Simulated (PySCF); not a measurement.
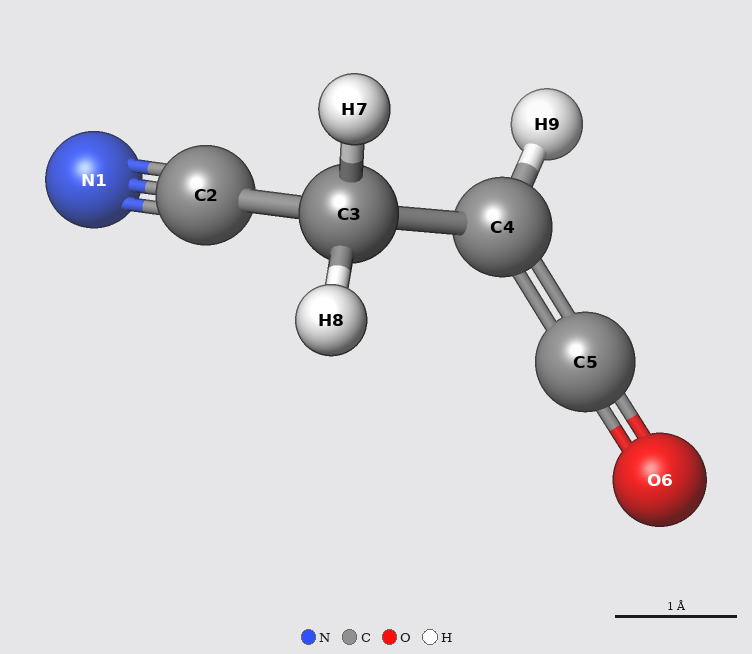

Orthographic view with a scale bar. Computed geometry: PBE0-D3(BJ)/def2-SVP optimisation. No frequency run is at hand to confirm it as a minimum.

Give an XYZ file in the frame of the picture: x to the right, y up, z towards the viewer, origin at the mean of the atomic positions.

```xyz
9
C4H3NO
N   -2.57   0.55  -0.96
C   -1.64   0.42  -0.28
C   -0.45   0.27   0.57
C    0.82   0.15  -0.23
C    1.51  -0.97  -0.33
O    2.13  -1.94  -0.41
H   -0.40   1.13   1.25
H   -0.60  -0.62   1.21
H    1.19   1.01  -0.81
```

Cost: the PBE0-D3(BJ)/def2-SVP geometry optimisation behind this (9 atoms in its input) took 16 s of wall time on one thread (processor not recorded).
